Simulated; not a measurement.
## Molecular dynamics, with input and output: TaPH₄ClOF₃ (part 1 of 5)

- system: TaPH₄ClOF₃
- method: RKS PBE0-D4/def2-SVP

It belongs to a series of runs on one base structure; here: dynamics from the highest image of the converged band. Figures and captions count atoms from 1; the log counts them from 0 in places.

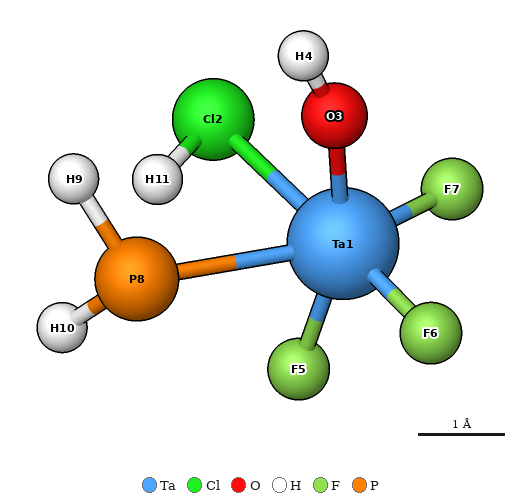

The starting structure (ball-and-stick view, seen at a tilt; atoms are numbered from 1 in the order of the input). Sticks mark near contacts. Bond lengths as drawn: Cl–H 1.40 Å, Cl–Ta 2.78 Å, F–Ta 1.86 to 1.89 Å, H–O 0.96 Å, H–P 1.42 Å, O–Ta 1.87 Å and P–Ta 2.60 Å.

**Input**
```yaml
crystal:
  periodic: [false, false, false]
  atoms:
    - { symbol: Ta, position_ang: [-0.141837, 0.271092, 0.140945] }
    - { symbol: Cl, position_ang: [2.47022, -0.639338, 0.363203] }
    - { symbol: O, position_ang: [-0.400543, -0.359897, 1.881524] }
    - { symbol: H, position_ang: [-0.297123, -0.471182, 2.827808] }
    - { symbol: F, position_ang: [0.551214, 1.245759, -1.319719] }
    - { symbol: F, position_ang: [-1.868321, 0.900173, -0.115505] }
    - { symbol: F, position_ang: [-0.177684, -1.367775, -0.765202] }
    - { symbol: P, position_ang: [1.005199, 2.248933, 1.371286] }
    - { symbol: H, position_ang: [1.64239, 1.913403, 2.595283] }
    - { symbol: H, position_ang: [2.115014, 2.795105, 0.677865] }
    - { symbol: H, position_ang: [2.149473, 0.626124, 0.86441] }
basis:
  gaussian: { orbitals: def2-SVP }
hamiltonian:
  xc: pbe0
  dispersion: d4
md:
  timestep: 0.5
  n_steps: 200
  ensemble: nve
  temperature: 100.0
  initial_velocities: maxwell_boltzmann
  seed: 3535
```

Launched with:
```bash
dft run input.yaml --threads 4 --pin off --max-ram 5120MiB --backend cpu --events-out ev --progress --plain --runs-dir out
```

**The program's output**
```
Engine: dft, x86_64-unknown-linux-gnu
Functional definition: PBE0
  parameter a = 0.25
  parameter kappa = 0.804
  parameter beta = 0.06672455060314922
  exchange = (1 - a)*pbe_x(kappa = kappa, mu = beta*pi^2/3) + a*exact_x
  correlation = pbe_c(beta = beta)
1469 factors; integrals over basis functions are off by at most 2.7e-4 eV
mean field evaluation 1: about -33590.6006 eV, gradient 7.4e1 eV
mean field evaluation 2: about -33530.7333 eV, gradient 2.0e2 eV
mean field evaluation 4: about -33599.8831 eV, gradient 1.3e1 eV
mean field evaluation 8: about -33600.2495 eV, gradient 3.5e-1 eV
mean field evaluation 16: about -33600.2497 eV, gradient 2.7e-4 eV
mean field -33600.24974969 eV, -1234.7864032340 hartree, gradient 7.2e-5 eV, S^2 0.000000; 0 other end points of the search recorded, 0 dependent functions left out
the calculation of the forces begins
reference -33600.24979805 eV, -1234.7864050110 hartree; 42, 42 occupied and 102, 102 virtual orbitals, 1469 factors
md step     0: t =     0.00 fs  T =   100.0 K  F+E_penalty+E_count = -33600.51296999 eV  E_kin = 0.116334 eV  conserved = -33600.39663599 eV  (31 SCF iters)
these checks for a lower state are left out or cut short: starts, cluster_reference, orbital_swaps, neighbouring_geometries, increment
1469 factors; integrals over basis functions are off by at most 2.6e-4 eV
mean field -33600.24746361 eV, -1234.7863192221 hartree, gradient 2.6e-5 eV, S^2 0.000000; 0 other end points of the search recorded, 0 dependent functions left out
the calculation of the forces begins
reference -33600.24751198 eV, -1234.7863209996 hartree; 42, 42 occupied and 102, 102 virtual orbitals, 1469 factors
md step     1: t =     0.50 fs  T =    98.1 K  F+E_penalty+E_count = -33600.51066087 eV  E_kin = 0.114071 eV  conserved = -33600.39658986 eV  (33 SCF iters)
[... from here on the SCF iterations and repeated set-up lines of each step are left out, up to the last step ...]
md step     2: t =     1.00 fs  T =    92.7 K  F+E_penalty+E_count = -33600.50427289 eV  E_kin = 0.107805 eV  conserved = -33600.39646767 eV  (34 SCF iters)
md step     3: t =     1.50 fs  T =    85.4 K  F+E_penalty+E_count = -33600.49570594 eV  E_kin = 0.099387 eV  conserved = -33600.39631909 eV  (33 SCF iters)
md step     4: t =     2.00 fs  T =    78.3 K  F+E_penalty+E_count = -33600.48726838 eV  E_kin = 0.091064 eV  conserved = -33600.39620435 eV  (34 SCF iters)
md step     5: t =     2.50 fs  T =    72.7 K  F+E_penalty+E_count = -33600.48075475 eV  E_kin = 0.084594 eV  conserved = -33600.39616040 eV  (33 SCF iters)
md step     6: t =     3.00 fs  T =    69.4 K  F+E_penalty+E_count = -33600.47687435 eV  E_kin = 0.080691 eV  conserved = -33600.39618289 eV  (34 SCF iters)
md step     7: t =     3.50 fs  T =    68.0 K  F+E_penalty+E_count = -33600.47530644 eV  E_kin = 0.079070 eV  conserved = -33600.39623634 eV  (33 SCF iters)
md step     8: t =     4.00 fs  T =    67.9 K  F+E_penalty+E_count = -33600.47522943 eV  E_kin = 0.078946 eV  conserved = -33600.39628336 eV  (34 SCF iters)
md step     9: t =     4.50 fs  T =    68.4 K  F+E_penalty+E_count = -33600.47589750 eV  E_kin = 0.079591 eV  conserved = -33600.39630635 eV  (34 SCF iters)
md step    10: t =     5.00 fs  T =    69.3 K  F+E_penalty+E_count = -33600.47692257 eV  E_kin = 0.080611 eV  conserved = -33600.39631141 eV  (34 SCF iters)
md step    11: t =     5.50 fs  T =    70.4 K  F+E_penalty+E_count = -33600.47819450 eV  E_kin = 0.081877 eV  conserved = -33600.39631726 eV  (35 SCF iters)
md step    12: t =     6.00 fs  T =    71.6 K  F+E_penalty+E_count = -33600.47959921 eV  E_kin = 0.083258 eV  conserved = -33600.39634080 eV  (35 SCF iters)
md step    13: t =     6.50 fs  T =    72.5 K  F+E_penalty+E_count = -33600.48075598 eV  E_kin = 0.084369 eV  conserved = -33600.39638732 eV  (35 SCF iters)
md step    14: t =     7.00 fs  T =    72.6 K  F+E_penalty+E_count = -33600.48093592 eV  E_kin = 0.084490 eV  conserved = -33600.39644636 eV  (34 SCF iters)
md step    15: t =     7.50 fs  T =    71.1 K  F+E_penalty+E_count = -33600.47922881 eV  E_kin = 0.082735 eV  conserved = -33600.39649395 eV  (35 SCF iters)
md step    16: t =     8.00 fs  T =    67.4 K  F+E_penalty+E_count = -33600.47492374 eV  E_kin = 0.078424 eV  conserved = -33600.39650014 eV  (34 SCF iters)
md step    17: t =     8.50 fs  T =    61.5 K  F+E_penalty+E_count = -33600.46797082 eV  E_kin = 0.071527 eV  conserved = -33600.39644395 eV  (34 SCF iters)
md step    18: t =     9.00 fs  T =    54.1 K  F+E_penalty+E_count = -33600.45929558 eV  E_kin = 0.062966 eV  conserved = -33600.39632926 eV  (32 SCF iters)
md step    19: t =     9.50 fs  T =    46.9 K  F+E_penalty+E_count = -33600.45072102 eV  E_kin = 0.054528 eV  conserved = -33600.39619275 eV  (36 SCF iters)
md step    20: t =    10.00 fs  T =    41.5 K  F+E_penalty+E_count = -33600.44438664 eV  E_kin = 0.048294 eV  conserved = -33600.39609249 eV  (36 SCF iters)
md step    21: t =    10.50 fs  T =    39.3 K  F+E_penalty+E_count = -33600.44185234 eV  E_kin = 0.045775 eV  conserved = -33600.39607757 eV  (36 SCF iters)
md step    22: t =    11.00 fs  T =    40.6 K  F+E_penalty+E_count = -33600.44335530 eV  E_kin = 0.047199 eV  conserved = -33600.39615627 eV  (28 SCF iters)
md step    23: t =    11.50 fs  T =    44.2 K  F+E_penalty+E_count = -33600.44768445 eV  E_kin = 0.051394 eV  conserved = -33600.39629015 eV  (28 SCF iters)
md step    24: t =    12.00 fs  T =    48.4 K  F+E_penalty+E_count = -33600.45276273 eV  E_kin = 0.056344 eV  conserved = -33600.39641837 eV  (36 SCF iters)
md step    25: t =    12.50 fs  T =    51.6 K  F+E_penalty+E_count = -33600.45657770 eV  E_kin = 0.060085 eV  conserved = -33600.39649241 eV  (35 SCF iters)
md step    26: t =    13.00 fs  T =    52.8 K  F+E_penalty+E_count = -33600.45793891 eV  E_kin = 0.061443 eV  conserved = -33600.39649641 eV  (35 SCF iters)
md step    27: t =    13.50 fs  T =    51.8 K  F+E_penalty+E_count = -33600.45674194 eV  E_kin = 0.060296 eV  conserved = -33600.39644558 eV  (35 SCF iters)
md step    28: t =    14.00 fs  T =    49.3 K  F+E_penalty+E_count = -33600.45374756 eV  E_kin = 0.057376 eV  conserved = -33600.39637150 eV  (35 SCF iters)
md step    29: t =    14.50 fs  T =    46.2 K  F+E_penalty+E_count = -33600.45009557 eV  E_kin = 0.053790 eV  conserved = -33600.39630569 eV  (36 SCF iters)
md step    30: t =    15.00 fs  T =    43.4 K  F+E_penalty+E_count = -33600.44680879 eV  E_kin = 0.050541 eV  conserved = -33600.39626823 eV  (36 SCF iters)
md step    31: t =    15.50 fs  T =    41.4 K  F+E_penalty+E_count = -33600.44447268 eV  E_kin = 0.048210 eV  conserved = -33600.39626307 eV  (36 SCF iters)
md step    32: t =    16.00 fs  T =    40.3 K  F+E_penalty+E_count = -33600.44317736 eV  E_kin = 0.046900 eV  conserved = -33600.39627755 eV  (35 SCF iters)
md step    33: t =    16.50 fs  T =    39.9 K  F+E_penalty+E_count = -33600.44271665 eV  E_kin = 0.046427 eV  conserved = -33600.39628940 eV  (35 SCF iters)
md step    34: t =    17.00 fs  T =    40.1 K  F+E_penalty+E_count = -33600.44293115 eV  E_kin = 0.046651 eV  conserved = -33600.39627985 eV  (36 SCF iters)
md step    35: t =    17.50 fs  T =    41.0 K  F+E_penalty+E_count = -33600.44398819 eV  E_kin = 0.047740 eV  conserved = -33600.39624844 eV  (36 SCF iters)
md step    36: t =    18.00 fs  T =    43.1 K  F+E_penalty+E_count = -33600.44637447 eV  E_kin = 0.050155 eV  conserved = -33600.39621918 eV  (35 SCF iters)
md step    37: t =    18.50 fs  T =    46.7 K  F+E_penalty+E_count = -33600.45052152 eV  E_kin = 0.054294 eV  conserved = -33600.39622779 eV  (33 SCF iters)
md step    38: t =    19.00 fs  T =    51.6 K  F+E_penalty+E_count = -33600.45626631 eV  E_kin = 0.059972 eV  conserved = -33600.39629455 eV  (36 SCF iters)
md step    39: t =    19.50 fs  T =    56.9 K  F+E_penalty+E_count = -33600.46255600 eV  E_kin = 0.066153 eV  conserved = -33600.39640330 eV  (36 SCF iters)
md step    40: t =    20.00 fs  T =    61.2 K  F+E_penalty+E_count = -33600.46770240 eV  E_kin = 0.071195 eV  conserved = -33600.39650696 eV  (35 SCF iters)
md step    41: t =    20.50 fs  T =    63.2 K  F+E_penalty+E_count = -33600.47010261 eV  E_kin = 0.073547 eV  conserved = -33600.39655539 eV  (35 SCF iters)
md step    42: t =    21.00 fs  T =    62.3 K  F+E_penalty+E_count = -33600.46900646 eV  E_kin = 0.072482 eV  conserved = -33600.39652449 eV  (35 SCF iters)
md step    43: t =    21.50 fs  T =    58.9 K  F+E_penalty+E_count = -33600.46489744 eV  E_kin = 0.068472 eV  conserved = -33600.39642539 eV  (35 SCF iters)
md step    44: t =    22.00 fs  T =    54.2 K  F+E_penalty+E_count = -33600.45932842 eV  E_kin = 0.063033 eV  conserved = -33600.39629551 eV  (35 SCF iters)
md step    45: t =    22.50 fs  T =    50.0 K  F+E_penalty+E_count = -33600.45434036 eV  E_kin = 0.058159 eV  conserved = -33600.39618105 eV  (35 SCF iters)
md step    46: t =    23.00 fs  T =    47.8 K  F+E_penalty+E_count = -33600.45173536 eV  E_kin = 0.055615 eV  conserved = -33600.39612036 eV  (34 SCF iters)
md step    47: t =    23.50 fs  T =    48.4 K  F+E_penalty+E_count = -33600.45247108 eV  E_kin = 0.056339 eV  conserved = -33600.39613210 eV  (35 SCF iters)
md step    48: t =    24.00 fs  T =    51.7 K  F+E_penalty+E_count = -33600.45637023 eV  E_kin = 0.060161 eV  conserved = -33600.39620887 eV  (35 SCF iters)
md step    49: t =    24.50 fs  T =    56.7 K  F+E_penalty+E_count = -33600.46224057 eV  E_kin = 0.065921 eV  conserved = -33600.39631966 eV  (36 SCF iters)
md step    50: t =    25.00 fs  T =    61.8 K  F+E_penalty+E_count = -33600.46836820 eV  E_kin = 0.071948 eV  conserved = -33600.39642042 eV  (36 SCF iters)
md step    51: t =    25.50 fs  T =    66.0 K  F+E_penalty+E_count = -33600.47319796 eV  E_kin = 0.076723 eV  conserved = -33600.39647474 eV  (35 SCF iters)
md step    52: t =    26.00 fs  T =    68.3 K  F+E_penalty+E_count = -33600.47588662 eV  E_kin = 0.079413 eV  conserved = -33600.39647322 eV  (36 SCF iters)
md step    53: t =    26.50 fs  T =    68.8 K  F+E_penalty+E_count = -33600.47643775 eV  E_kin = 0.079999 eV  conserved = -33600.39643857 eV  (36 SCF iters)
md step    54: t =    27.00 fs  T =    67.9 K  F+E_penalty+E_count = -33600.47535650 eV  E_kin = 0.078949 eV  conserved = -33600.39640748 eV  (36 SCF iters)
md step    55: t =    27.50 fs  T =    65.9 K  F+E_penalty+E_count = -33600.47310033 eV  E_kin = 0.076699 eV  conserved = -33600.39640151 eV  (35 SCF iters)
md step    56: t =    28.00 fs  T =    63.1 K  F+E_penalty+E_count = -33600.46976149 eV  E_kin = 0.073352 eV  conserved = -33600.39640993 eV  (32 SCF iters)
md step    57: t =    28.50 fs  T =    59.2 K  F+E_penalty+E_count = -33600.46522106 eV  E_kin = 0.068818 eV  conserved = -33600.39640263 eV  (35 SCF iters)
md step    58: t =    29.00 fs  T =    54.4 K  F+E_penalty+E_count = -33600.45959983 eV  E_kin = 0.063243 eV  conserved = -33600.39635700 eV  (35 SCF iters)
md step    59: t =    29.50 fs  T =    49.3 K  F+E_penalty+E_count = -33600.45360277 eV  E_kin = 0.057326 eV  conserved = -33600.39627658 eV  (35 SCF iters)
md step    60: t =    30.00 fs  T =    44.9 K  F+E_penalty+E_count = -33600.44846971 eV  E_kin = 0.052280 eV  conserved = -33600.39618960 eV  (35 SCF iters)
md step    61: t =    30.50 fs  T =    42.5 K  F+E_penalty+E_count = -33600.44554684 eV  E_kin = 0.049415 eV  conserved = -33600.39613226 eV  (35 SCF iters)
md step    62: t =    31.00 fs  T =    42.6 K  F+E_penalty+E_count = -33600.44572012 eV  E_kin = 0.049588 eV  conserved = -33600.39613242 eV  (36 SCF iters)
md step    63: t =    31.50 fs  T =    45.4 K  F+E_penalty+E_count = -33600.44897908 eV  E_kin = 0.052782 eV  conserved = -33600.39619747 eV  (35 SCF iters)
md step    64: t =    32.00 fs  T =    49.8 K  F+E_penalty+E_count = -33600.45429480 eV  E_kin = 0.057983 eV  conserved = -33600.39631203 eV  (35 SCF iters)
md step    65: t =    32.50 fs  T =    54.5 K  F+E_penalty+E_count = -33600.45986356 eV  E_kin = 0.063422 eV  conserved = -33600.39644142 eV  (35 SCF iters)
md step    66: t =    33.00 fs  T =    57.7 K  F+E_penalty+E_count = -33600.46365806 eV  E_kin = 0.067117 eV  conserved = -33600.39654141 eV  (34 SCF iters)
md step    67: t =    33.50 fs  T =    58.1 K  F+E_penalty+E_count = -33600.46412397 eV  E_kin = 0.067550 eV  conserved = -33600.39657433 eV  (34 SCF iters)
md step    68: t =    34.00 fs  T =    55.2 K  F+E_penalty+E_count = -33600.46076625 eV  E_kin = 0.064240 eV  conserved = -33600.39652664 eV  (35 SCF iters)
md step    69: t =    34.50 fs  T =    49.8 K  F+E_penalty+E_count = -33600.45434717 eV  E_kin = 0.057927 eV  conserved = -33600.39641991 eV  (35 SCF iters)
md step    70: t =    35.00 fs  T =    43.2 K  F+E_penalty+E_count = -33600.44654294 eV  E_kin = 0.050240 eV  conserved = -33600.39630249 eV  (35 SCF iters)
md step    71: t =    35.50 fs  T =    36.9 K  F+E_penalty+E_count = -33600.43919938 eV  E_kin = 0.042978 eV  conserved = -33600.39622158 eV  (28 SCF iters)
md step    72: t =    36.00 fs  T =    32.2 K  F+E_penalty+E_count = -33600.43360751 eV  E_kin = 0.037412 eV  conserved = -33600.39619536 eV  (28 SCF iters)
md step    73: t =    36.50 fs  T =    29.2 K  F+E_penalty+E_count = -33600.43021737 eV  E_kin = 0.034010 eV  conserved = -33600.39620730 eV  (28 SCF iters)
md step    74: t =    37.00 fs  T =    28.1 K  F+E_penalty+E_count = -33600.42887387 eV  E_kin = 0.032647 eV  conserved = -33600.39622677 eV  (27 SCF iters)
md step    75: t =    37.50 fs  T =    28.4 K  F+E_penalty+E_count = -33600.42927694 eV  E_kin = 0.033042 eV  conserved = -33600.39623491 eV  (27 SCF iters)
md step    76: t =    38.00 fs  T =    30.1 K  F+E_penalty+E_count = -33600.43127867 eV  E_kin = 0.035044 eV  conserved = -33600.39623497 eV  (33 SCF iters)
md step    77: t =    38.50 fs  T =    33.2 K  F+E_penalty+E_count = -33600.43484906 eV  E_kin = 0.038605 eV  conserved = -33600.39624447 eV  (35 SCF iters)
md step    78: t =    39.00 fs  T =    37.4 K  F+E_penalty+E_count = -33600.43981534 eV  E_kin = 0.043535 eV  conserved = -33600.39628029 eV  (35 SCF iters)
md step    79: t =    39.50 fs  T =    42.3 K  F+E_penalty+E_count = -33600.44559973 eV  E_kin = 0.049252 eV  conserved = -33600.39634759 eV  (35 SCF iters)
md step    80: t =    40.00 fs  T =    47.0 K  F+E_penalty+E_count = -33600.45113568 eV  E_kin = 0.054700 eV  conserved = -33600.39643551 eV  (35 SCF iters)
md step    81: t =    40.50 fs  T =    50.3 K  F+E_penalty+E_count = -33600.45503682 eV  E_kin = 0.058518 eV  conserved = -33600.39651916 eV  (35 SCF iters)
md step    82: t =    41.00 fs  T =    51.1 K  F+E_penalty+E_count = -33600.45599266 eV  E_kin = 0.059427 eV  conserved = -33600.39656577 eV  (35 SCF iters)
md step    83: t =    41.50 fs  T =    48.8 K  F+E_penalty+E_count = -33600.45328671 eV  E_kin = 0.056741 eV  conserved = -33600.39654618 eV  (34 SCF iters)
md step    84: t =    42.00 fs  T =    43.7 K  F+E_penalty+E_count = -33600.44725009 eV  E_kin = 0.050800 eV  conserved = -33600.39644992 eV  (35 SCF iters)
md step    85: t =    42.50 fs  T =    37.1 K  F+E_penalty+E_count = -33600.43940928 eV  E_kin = 0.043110 eV  conserved = -33600.39629881 eV  (34 SCF iters)
md step    86: t =    43.00 fs  T =    30.9 K  F+E_penalty+E_count = -33600.43213073 eV  E_kin = 0.035984 eV  conserved = -33600.39614628 eV  (35 SCF iters)
md step    87: t =    43.50 fs  T =    27.3 K  F+E_penalty+E_count = -33600.42778856 eV  E_kin = 0.031734 eV  conserved = -33600.39605494 eV  (35 SCF iters)
md step    88: t =    44.00 fs  T =    27.3 K  F+E_penalty+E_count = -33600.42780650 eV  E_kin = 0.031746 eV  conserved = -33600.39606094 eV  (34 SCF iters)
md step    89: t =    44.50 fs  T =    30.9 K  F+E_penalty+E_count = -33600.43210147 eV  E_kin = 0.035948 eV  conserved = -33600.39615321 eV  (36 SCF iters)
md step    90: t =    45.00 fs  T =    36.9 K  F+E_penalty+E_count = -33600.43924816 eV  E_kin = 0.042966 eV  conserved = -33600.39628230 eV  (36 SCF iters)
md step    91: t =    45.50 fs  T =    43.7 K  F+E_penalty+E_count = -33600.44722593 eV  E_kin = 0.050832 eV  conserved = -33600.39639391 eV  (36 SCF iters)
md step    92: t =    46.00 fs  T =    49.7 K  F+E_penalty+E_count = -33600.45426236 eV  E_kin = 0.057806 eV  conserved = -33600.39645616 eV  (35 SCF iters)
md step    93: t =    46.50 fs  T =    54.0 K  F+E_penalty+E_count = -33600.45933963 eV  E_kin = 0.062871 eV  conserved = -33600.39646832 eV  (35 SCF iters)
md step    94: t =    47.00 fs  T =    56.5 K  F+E_penalty+E_count = -33600.46222582 eV  E_kin = 0.065775 eV  conserved = -33600.39645046 eV  (35 SCF iters)
md step    95: t =    47.50 fs  T =    57.4 K  F+E_penalty+E_count = -33600.46317797 eV  E_kin = 0.066751 eV  conserved = -33600.39642650 eV  (32 SCF iters)
md step    96: t =    48.00 fs  T =    56.9 K  F+E_penalty+E_count = -33600.46256867 eV  E_kin = 0.066157 eV  conserved = -33600.39641209 eV  (35 SCF iters)
md step    97: t =    48.50 fs  T =    55.2 K  F+E_penalty+E_count = -33600.46063720 eV  E_kin = 0.064229 eV  conserved = -33600.39640859 eV  (35 SCF iters)
md step    98: t =    49.00 fs  T =    52.5 K  F+E_penalty+E_count = -33600.45746497 eV  E_kin = 0.061061 eV  conserved = -33600.39640374 eV  (36 SCF iters)
md step    99: t =    49.50 fs  T =    48.8 K  F+E_penalty+E_count = -33600.45316597 eV  E_kin = 0.056788 eV  conserved = -33600.39637813 eV  (35 SCF iters)
md step   100: t =    50.00 fs  T =    44.6 K  F+E_penalty+E_count = -33600.44818537 eV  E_kin = 0.051868 eV  conserved = -33600.39631732 eV  (35 SCF iters)
md step   101: t =    50.50 fs  T =    40.6 K  F+E_penalty+E_count = -33600.44351369 eV  E_kin = 0.047288 eV  conserved = -33600.39622588 eV  (35 SCF iters)
md step   102: t =    51.00 fs  T =    38.2 K  F+E_penalty+E_count = -33600.44059985 eV  E_kin = 0.044465 eV  conserved = -33600.39613473 eV  (35 SCF iters)
md step   103: t =    51.50 fs  T =    38.5 K  F+E_penalty+E_count = -33600.44085993 eV  E_kin = 0.044768 eV  conserved = -33600.39609186 eV  (36 SCF iters)
md step   104: t =    52.00 fs  T =    42.0 K  F+E_penalty+E_count = -33600.44494166 eV  E_kin = 0.048807 eV  conserved = -33600.39613420 eV  (36 SCF iters)
md step   105: t =    52.50 fs  T =    48.1 K  F+E_penalty+E_count = -33600.45217032 eV  E_kin = 0.055911 eV  conserved = -33600.39625897 eV  (36 SCF iters)
md step   106: t =    53.00 fs  T =    55.2 K  F+E_penalty+E_count = -33600.46059827 eV  E_kin = 0.064179 eV  conserved = -33600.39641929 eV  (35 SCF iters)
md step   107: t =    53.50 fs  T =    61.2 K  F+E_penalty+E_count = -33600.46772176 eV  E_kin = 0.071172 eV  conserved = -33600.39654980 eV  (36 SCF iters)
md step   108: t =    54.00 fs  T =    64.4 K  F+E_penalty+E_count = -33600.47148408 eV  E_kin = 0.074882 eV  conserved = -33600.39660239 eV  (35 SCF iters)
md step   109: t =    54.50 fs  T =    64.0 K  F+E_penalty+E_count = -33600.47102771 eV  E_kin = 0.074461 eV  conserved = -33600.39656670 eV  (36 SCF iters)
md step   110: t =    55.00 fs  T =    60.5 K  F+E_penalty+E_count = -33600.46687297 eV  E_kin = 0.070406 eV  conserved = -33600.39646731 eV  (36 SCF iters)
md step   111: t =    55.50 fs  T =    55.2 K  F+E_penalty+E_count = -33600.46055065 eV  E_kin = 0.064204 eV  conserved = -33600.39634662 eV  (36 SCF iters)
```

Run time: the PBE0-D4/def2-SVP dynamics run behind this (11 atoms in its input) took 12 min of wall time on 4 threads of Intel Xeon at 2.6 GHz (Ice Lake), with a peak memory of 0.47 GiB. The host was shared, so the time is rough. The program was a development build.
